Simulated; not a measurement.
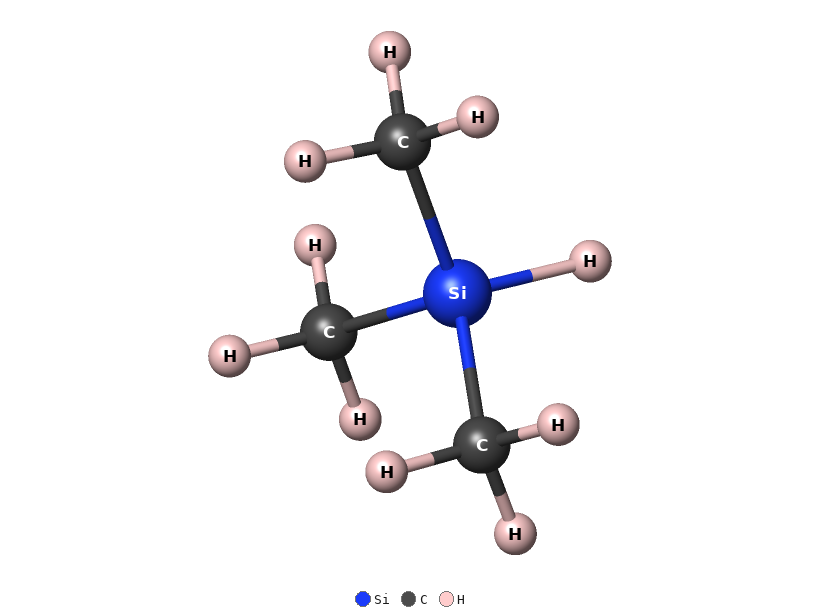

Sticks follow a distance rule. Harmonic vibrations computed with RKS PBE0-D4/def2-TZVP at a stationary point of the same level.

Is this a minimum or a saddle point?

A minimum: no imaginary frequency, and the lowest mode lies at 148 cm⁻¹.

How many vibrational modes are there, and where do they lie?

36 modes: 148, 164, 165, 202, 202, 240, 612, 612, 626, 674, 716, 716, 847, 847, 867, 912, 912, 1272, 1272, 1281, 1441, 1446, 1446, 1455, 1456, 1464, 2177, 3045, 3045, 3045, 3126, 3126, 3128, 3131, 3132, 3132 cm⁻¹.

The PBE0-D4/def2-TZVP vibrational analysis behind this (14 atoms in its input) took 90 s on 8 threads of Arm Neoverse V1. The host was shared, and the program was a development build.
